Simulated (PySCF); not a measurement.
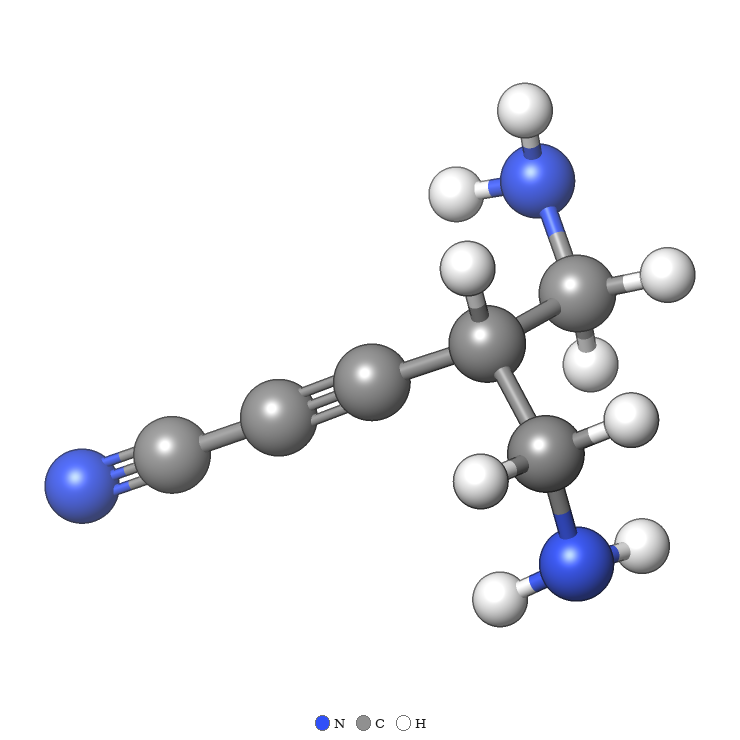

Geometry: an end point of a reaction path computed with GFN2-xTB. Properties computed with PBE0/pcSseg-1, gas phase (PySCF 2.14.0).

Computed properties:

The species is C₆H₉N₃ (`N#CC#CC(CN)CN`).
- dipole moment: 4.34 D
- HOMO energy (Kohn–Sham orbital): −7.07 eV
- LUMO energy (Kohn–Sham orbital): −1.29 eV
- HOMO–LUMO gap: 5.78 eV

Time and hardware: the PBE0/pcSseg-1 NMR shielding run behind this (18 atoms in its input) took 40 s on one thread of Intel Xeon Platinum 8259CL, with a peak memory of 0.9 GiB. The host was shared with other jobs, which can slow a run.
